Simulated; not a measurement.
# Run report: LiZnNiHgNO2, geometry relaxation (part 1 of 5)

System: LiZnNiHgNO2 (interface cell, 14 atoms in the cell).
Method: DFT with PBE, PAW plane waves, Ueff = 5.49 eV on Ni d.

The structure is a generated stack of layers. The run did not end well. Figures and captions count atoms from 1; the log counts them from 0 in places.

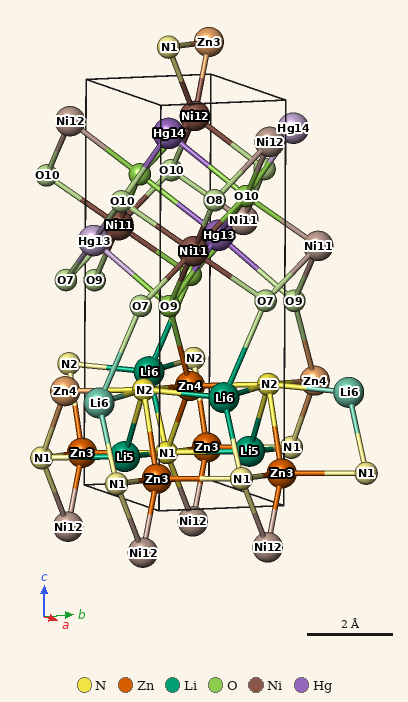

**Figure 1.** The input geometry (ball-and-stick view of the cell of the calculation, seen slightly off an axis; neighbours outside the cell are drawn fainter; atoms are numbered from 1 in the order of the input).

Input:
```yaml
crystal:
  lattice:
    - [5.31346, -0.110101, 0.039148]
    - [-0.066194, 3.1633, -0.010257]
    - [0.069821, -0.030428, 9.636974]
  atoms:
    - { symbol: "N", position: [0.260431, 0.502989, 0.089746] }
    - { symbol: "N", position: [0.755905, 0.019404, 0.283089] }
    - { symbol: Zn, position: [0.979254, 0.994706, 0.078116] }
    - { symbol: Zn, position: [0.500281, 0.543661, 0.269036] }
    - { symbol: Li, position: [0.496764, 0.025309, 0.101258] }
    - { symbol: Li, position: [0.007413, 0.511792, 0.273034] }
    - { symbol: O, position: [0.080527, 0.797901, 0.513061] }
    - { symbol: O, position: [0.256342, 0.279651, 0.778779] }
    - { symbol: O, position: [0.663808, 0.278095, 0.479872] }
    - { symbol: O, position: [0.843293, 0.781708, 0.756162] }
    - { symbol: Ni, position: [0.978807, 0.27846, 0.63544], spin: 2.0 }
    - { symbol: Ni, position: [0.123198, 0.798565, 0.907496], spin: -2.0 }
    - { symbol: Hg, position: [0.468865, 0.785769, 0.635453] }
    - { symbol: Hg, position: [0.624635, 0.287357, 0.902973] }
kpoints:
  mp_grid: { grid: [4, 6, 2], shift: [0.0, 0.5, 0.5] }
magnetization:
  spin_polarized: true
scf:
  occupations: { method: fermi_dirac }
  lower_state_search: "off"
hamiltonian:
  pseudopotentials: { kind: paw }
  xc: pbe
  hubbard:
    projectors: all-electron-ortho-atomic
    sites: [{ species: Ni, l: d, u_eff: 5.49 }]
basis:
  ecutwfc: 420
  fft_grid_basis: typed
relax:
  max_steps: 80
  cell: { p_target: 0.0 }
  f_tol: 0.03
output:
  forces: true
  stress: true
  eigenvalues: true
  populations: true
  elf: true
  write_potential: true
  volumetric_format: npy
  dos:
    e_range: [-12, 8]
    de: 0.05
    projected:
      site_lists: { Hg: [Hg], Li: [Li], "N": ["N"], Ni: [Ni], O: [O], Zn: [Zn] }
  bader: false
checkpoint:
  read: saved_state
```

Run on 2 threads of Arm Neoverse V2, 128 GiB of memory available, shared host.

Run as:
```bash
dft run input.yaml --threads 2 --pin off --max-ram 4096MiB --backend cpu --events-out ev --progress --plain --runs-dir out
```

What the program printed:
```
Warning: checkpoint.read: basis.xc_grid differs: saved 1, current 2 (points along each axis for each point of the dense box; where the key is left out runs that use forces, runs that use the stress, dielectric runs by a finite field, finite-displacement phonons, runs of phonons.displacement_patterns under a GGA or a meta-GGA, phonons by method: dfpt, dielectric runs by the response, runs on support functions, runs on PAW files under a meta-GGA or a hybrid on one, runs at kind: all_electron or under a hybrid on a GGA, runs under a text's formulas of a gradient, and runs on PAW files that evaluate rPW86 or Becke's exchange or LYP's correlation can take a finer level, which can go by the root key accuracy; a number is taken as typed: the saved number, typed, holds this deck to the state's level, where the deck is accepted there); the SCF iterates at this deck's level from the saved density; a trajectory continued from that state goes on on another energy surface; basis.xc_grid: 1, typed and accepted, keeps it on the saved one
N: projections on atomic orbitals take those of the free atom [He] 2s2 2p3, of charge +0.00 (hamiltonian.pseudopotentials.projection_atoms); the dataset's partial waves leave at most 9.3e-9 of an orbital's norm unspanned inside its sphere
Zn: projections on atomic orbitals take those of the free atom [Ar] 3d10 4s2, of charge +0.00 (hamiltonian.pseudopotentials.projection_atoms); the dataset's partial waves leave at most 6.8e-7 of an orbital's norm unspanned inside its sphere
Li: projections on atomic orbitals take those of the free atom 1s2 2s1, of charge +0.00 (hamiltonian.pseudopotentials.projection_atoms); the dataset's partial waves leave at most 8.9e-11 of an orbital's norm unspanned inside its sphere
O: projections on atomic orbitals take those of the free atom [He] 2s2 2p4, of charge +0.00 (hamiltonian.pseudopotentials.projection_atoms); the dataset's partial waves leave at most 1.9e-8 of an orbital's norm unspanned inside its sphere
Ni: projections on atomic orbitals take those of the free atom [Ne] 3s2 3p6 3d8 4s2, of charge +0.00 (hamiltonian.pseudopotentials.projection_atoms); the dataset's partial waves leave at most 1.6e-6 of an orbital's norm unspanned inside its sphere
Hg: projections on atomic orbitals take those of the free atom [Kr 4d10 4f14] 5s2 5p6 5d10 6s2, of charge +0.00 (hamiltonian.pseudopotentials.projection_atoms); the dataset's partial waves leave at most 1.0e-4 of an orbital's norm unspanned inside its sphere
Engine: dft, aarch64-unknown-linux-gnu
Pseudopotentials: kind: paw
Pseudopotential: N, paw, valence charge 5, recommended cutoff 420 eV (normal), N.paw
Pseudopotential: Zn, paw, valence charge 12, recommended cutoff 420 eV (normal), Zn.paw
Pseudopotential: Li, paw, valence charge 3, recommended cutoff 420 eV (normal), Li.paw
Pseudopotential: O, paw, valence charge 6, recommended cutoff 420 eV (normal), O.paw
Pseudopotential: Ni, paw, valence charge 18, recommended cutoff 420 eV (normal), Ni.paw
Pseudopotential: Hg, paw, valence charge 20, recommended cutoff 420 eV (normal), Hg.paw
Functional definition: PBE
  parameter kappa = 0.804
  parameter beta = 0.06672455060314922
  exchange = pbe_x(kappa = kappa, mu = beta*pi^2/3)
  correlation = pbe_c(beta = beta)
Crystal: 14 atoms, lattice volume = 161.899 Å³
Basis set: ecut = 420 eV, 3173 PW (Γ), exchange–correlation on 72×48×144 points (8 copies of the dense FFT grid, shifted against one another)
Bands: 87, of which v1, the nominal top of the filled ones, is band 70 counted from 1 (69 counted from 0)
Symmetry: 1 space group operations
Space group: P1 (ITA 1), of the structure as read, at distance tolerance 5.5e-5 Å
Magnetic group: BNS 1.1 (UNI 1), of the structure as read, at distance tolerance 5.5e-5 Å
k-points: 24 of 48 (time reversal used)
Non-local potential: N, projectors of the file, l = 0: 2, l = 1: 2, l = 2: 1
Non-local potential: Zn, projectors of the file, l = 0: 2, l = 1: 2, l = 2: 3, l = 3: 1
Non-local potential: Li, projectors of the file, l = 0: 3, l = 1: 2, l = 2: 1
Non-local potential: O, projectors of the file, l = 0: 2, l = 1: 2, l = 2: 1
Non-local potential: Ni, projectors of the file, l = 0: 3, l = 1: 2, l = 2: 3, l = 3: 1
Non-local potential: Hg, projectors of the file, l = 0: 3, l = 1: 2, l = 2: 2, l = 3: 1
PAW form: soft (Blöchl's): semilocal exchange-correlation on the pseudo side does not see the compensation charge
PAW one-centre angular grid: N, 110 points (default); XC on 64 Gauss nodes
PAW one-centre angular grid: Zn, 590 points (default); XC on 64 Gauss nodes
PAW one-centre angular grid: Li, 110 points (default); XC on 64 Gauss nodes
PAW one-centre angular grid: O, 110 points (default); XC on 64 Gauss nodes
PAW one-centre angular grid: Ni, 590 points (default); XC on 64 Gauss nodes
PAW one-centre angular grid: Hg, 590 points (default); XC on 64 Gauss nodes
Initial density: read from a saved state, or passed on in memory by an earlier SCF of this step, an earlier step, the calling program or the single point that the run made first
Starting moments: Σ|m| = 4 μB on 2 of 14 sites; this step starts from the density that it was given
Initial wavefunctions: pseudopotential atomic-orbital guess
Functional: x = pbe(κ = 0.804, μ = 0.2195149727645171), c = pbe(β = 0.06672455060314922)
iter 1 solved again at ethr=4.39e-5 eV; its pass at ethr=3.10e-3 eV (dr2=6.15e-2 eV) is discarded
SCF iter   1: F=—  HF=-49373.686678 eV  |F-HF|=—  |Δ(HF+E_count)|=         —  Δρ=1.81e-2 (↑1.58e-2 ↓1.81e-2)  dr2=5.98e-2  dr2_m=2.16e-1  M=0.231 μB ∫|m|=3.333 μB  β_m=1.00  ethr=4.39e-5  ⟨swp⟩=2.0  Hψ=21699  notcnv=0
preconditioner: auto → Kerker (q_TF=auto, 2.663 Å⁻¹)  [metal: Δε(μ)=0.009 eV  Ē_g=11.527 eV  σ=0.100 eV  W_gap=0.02  n_scr=54 (ndim 8)  ℏωp=29.8 eV  f_vac=0.043  D(μ)=5.41/eV (n_scr^D=46)]
spin=Collinear: Kerker preconditioning applied to the charge; magnetization (m = ρ↑ − ρ↓) channel mixes plain (no charge-response kernel on spin).
SCF iter   2: F=—  HF=-49375.073401 eV  |F-HF|=—  |Δ(HF+E_count)|=    1.39e0  Δρ=8.59e-3 (↑8.59e-3 ↓8.39e-3)  dr2=2.77e-2  dr2_m=4.17e-4  M=0.226 μB ∫|m|=3.312 μB  β_m=1.00  ethr=4.27e-5  ⟨swp⟩=2.2  Hψ=8265  notcnv=0
SCF iter   3: F=—  HF=-49375.556801 eV  |F-HF|=—  |Δ(HF+E_count)|=   4.83e-1  Δρ=2.54e-3 (↑2.54e-3 ↓2.40e-3)  dr2=7.17e-3  dr2_m=9.08e-5  M=0.228 μB ∫|m|=3.308 μB  β_m=0.30  ethr=1.98e-5  ⟨swp⟩=2.0  Hψ=7488  notcnv=0
SCF iter   4: F=—  HF=-49375.596109 eV  |F-HF|=—  |Δ(HF+E_count)|=   3.93e-2  Δρ=1.03e-3 (↑1.03e-3 ↓9.92e-4)  dr2=1.02e-3  dr2_m=3.12e-5  M=0.229 μB ∫|m|=3.308 μB  β_m=1.00  ethr=5.12e-6  ⟨swp⟩=2.6  Hψ=6446  notcnv=0
SCF iter   5: F=—  HF=-49375.604554 eV  |F-HF|=—  |Δ(HF+E_count)|=   8.45e-3  Δρ=2.49e-4 (↑2.49e-4 ↓2.25e-4)  dr2=2.46e-4  dr2_m=1.63e-6  M=0.230 μB ∫|m|=3.309 μB  β_m=1.00  ethr=7.28e-7  ⟨swp⟩=2.2  Hψ=6358  notcnv=0
SCF iter   6: F=—  HF=-49375.604912 eV  |F-HF|=—  |Δ(HF+E_count)|=   3.58e-4  Δρ=1.29e-4 (↑1.29e-4 ↓1.18e-4)  dr2=1.23e-4  dr2_m=3.07e-7  M=0.229 μB ∫|m|=3.309 μB  β_m=0.30  ethr=1.76e-7  ⟨swp⟩=1.0  Hψ=4176  notcnv=0
Mixer restart at iter 6: flushing history
spin-set hold released at iteration 6 (site moments contracting): the magnetisation degrees of freedom join the quasi-Newton model from the next iteration; the mixer history was flushed
SCF iter   7: F=—  HF=-49375.604936 eV  |F-HF|=—  |Δ(HF+E_count)|=   2.43e-5  Δρ=1.00e-4 (↑1.00e-4 ↓9.00e-5)  dr2=8.84e-5  dr2_m=3.65e-7  M=0.229 μB ∫|m|=3.309 μB  β_m=0.57  ethr=8.79e-8  ⟨swp⟩=1.0  Hψ=4176  notcnv=0
SCF iter   8: F=—  HF=-49375.604965 eV  |F-HF|=—  |Δ(HF+E_count)|=   2.93e-5  Δρ=5.50e-5 (↑5.50e-5 ↓3.55e-5)  dr2=2.52e-5  dr2_m=6.74e-7  M=0.229 μB ∫|m|=3.309 μB  β_m=0.67  ethr=6.31e-8  ⟨swp⟩=2.5  Hψ=6536  notcnv=0
SCF iter   9: F=—  HF=-49375.604965 eV  |F-HF|=—  |Δ(HF+E_count)|=   1.30e-7  Δρ=6.54e-5 (↑6.54e-5 ↓4.04e-5)  dr2=2.44e-5  dr2_m=6.63e-7  M=0.228 μB ∫|m|=3.309 μB  β_m=0.64  ethr=1.80e-8  ⟨swp⟩=2.0  Hψ=6069  notcnv=0
SCF iter  10: F=—  HF=-49375.604965 eV  |F-HF|=—  |Δ(HF+E_count)|=   1.71e-7  Δρ=2.98e-5 (↑2.98e-5 ↓2.30e-5)  dr2=5.36e-6  dr2_m=1.77e-7  M=0.228 μB ∫|m|=3.309 μB  β_m=0.65  ethr=1.74e-8  ⟨swp⟩=1.0  Hψ=4176  notcnv=0
SCF iter  11: F=—  HF=-49375.604966 eV  |F-HF|=—  |Δ(HF+E_count)|=   2.63e-7  Δρ=2.22e-5 (↑2.22e-5 ↓1.07e-5)  dr2=2.02e-6  dr2_m=1.24e-7  M=0.229 μB ∫|m|=3.309 μB  β_m=0.67  ethr=3.83e-9  ⟨swp⟩=2.0  Hψ=5086  notcnv=0
SCF iter  12: F=—  HF=-49375.604966 eV  |F-HF|=—  |Δ(HF+E_count)|=   5.26e-7  Δρ=1.87e-5 (↑1.87e-5 ↓1.28e-5)  dr2=9.77e-7  dr2_m=9.24e-8  M=0.229 μB ∫|m|=3.309 μB  β_m=0.75  ethr=1.44e-9  ⟨swp⟩=2.0  Hψ=7196  notcnv=0
SCF iter  13: F=—  HF=-49375.604967 eV  |F-HF|=—  |Δ(HF+E_count)|=   5.65e-7  Δρ=1.89e-5 (↑1.89e-5 ↓1.13e-5)  dr2=1.73e-6  dr2_m=8.19e-8  M=0.229 μB ∫|m|=3.308 μB  β_m=0.71  ethr=6.98e-10  ⟨swp⟩=2.0  Hψ=7429  notcnv=0
SCF iter  14: F=—  HF=-49375.604967 eV  |F-HF|=—  |Δ(HF+E_count)|=   3.44e-7  Δρ=1.47e-5 (↑1.47e-5 ↓5.36e-6)  dr2=6.07e-7  dr2_m=5.98e-8  M=0.229 μB ∫|m|=3.308 μB  β_m=0.70  ethr=6.98e-10  ⟨swp⟩=2.0  Hψ=7144  notcnv=0
SCF iter  15: F=—  HF=-49375.604968 eV  |F-HF|=—  |Δ(HF+E_count)|=   4.25e-7  Δρ=1.18e-5 (↑1.18e-5 ↓1.03e-5)  dr2=1.10e-6  dr2_m=3.47e-8  M=0.230 μB ∫|m|=3.308 μB  β_m=0.72  ethr=4.33e-10  ⟨swp⟩=2.0  Hψ=7202  notcnv=0
SCF iter  16: F=—  HF=-49375.604968 eV  |F-HF|=—  |Δ(HF+E_count)|=   2.83e-7  Δρ=1.47e-5 (↑1.47e-5 ↓1.01e-5)  dr2=1.72e-6  dr2_m=2.77e-8  M=0.230 μB ∫|m|=3.308 μB  β_m=0.58  ethr=4.33e-10  ⟨swp⟩=2.0  Hψ=7029  notcnv=0
SCF iter  17: F=—  HF=-49375.604968 eV  |F-HF|=—  |Δ(HF+E_count)|=   7.35e-8  Δρ=6.53e-6 (↑6.53e-6 ↓5.20e-6)  dr2=2.18e-7  dr2_m=1.62e-8  M=0.230 μB ∫|m|=3.307 μB  β_m=0.68  ethr=4.33e-10  ⟨swp⟩=2.0  Hψ=6671  notcnv=0
SCF iter  18: F=—  HF=-49375.604968 eV  |F-HF|=—  |Δ(HF+E_count)|=   6.17e-8  Δρ=8.02e-6 (↑8.02e-6 ↓3.04e-6)  dr2=2.56e-7  dr2_m=1.98e-8  M=0.231 μB ∫|m|=3.307 μB  β_m=0.67  ethr=7.14e-11  ⟨swp⟩=7.8  Hψ=25481  notcnv=0
SCF iter  19: F=—  HF=-49375.604968 eV  |F-HF|=—  |Δ(HF+E_count)|=   5.32e-8  Δρ=8.34e-6 (↑8.34e-6 ↓3.06e-6)  dr2=1.71e-7  dr2_m=1.87e-8  M=0.231 μB ∫|m|=3.307 μB  β_m=0.83  ethr=1.55e-10  ⟨swp⟩=2.0  Hψ=7386  notcnv=0
SCF iter  20: F=—  HF=-49375.604968 eV  |F-HF|=—  |Δ(HF+E_count)|=   4.69e-8  Δρ=6.96e-6 (↑6.96e-6 ↓5.29e-6)  dr2=2.78e-7  dr2_m=6.20e-9  M=0.231 μB ∫|m|=3.307 μB  β_m=0.67  ethr=1.22e-10  ⟨swp⟩=2.0  Hψ=7412  notcnv=0
SCF iter  21: F=-49375.604968 eV  HF=-49375.604968 eV  |F-HF|=5.59e-8  |Δ(HF+E_count)|=   1.67e-8  Δρ=4.14e-6 (↑4.14e-6 ↓2.36e-6)  dr2=6.49e-8  dr2_m=4.94e-9  M=0.231 μB ∫|m|=3.307 μB  ethr=7.14e-11  ⟨swp⟩=5.4  Hψ=25152  notcnv=0
SCF 1 converged in 21 iterations: F = -49375.604968 eV  dr2 = 6.49e-8
  greatest PAW one-centre occupation: 1.003 electrons in one spin orbital (limit 2), on the Ni atom at site 11 (counted from 0), in its partial waves of l = 1
relax step   1: F+E_penalty+E_count = -49375.60496795 eV  Δ(F+E_penalty+E_count) = +0.000e0 eV  max|allowed force component| = 6.301e0 eV/Å  Δτ_max = 0.0000 Å  P = +9.724 GPa  Ω = 161.899 Å³  (21 SCF iters, dr2 threshold 1.00e-7 eV, accepted)
Crystal: 14 atoms, lattice volume = 166.978 Å³
Basis set: ecut = 420 eV, 3269 PW (Γ), exchange–correlation on 72×48×144 points (8 copies of the dense FFT grid, shifted against one another)
Initial density: handed on by an earlier stage of this run
Initial wavefunctions: those handed on with the density
```

The run behind this (14 atoms in its input) was stopped at its time limit after 59 min of wall time on 2 threads of Arm Neoverse V2. The machine was shared, so the time is rough. The program was a development build.
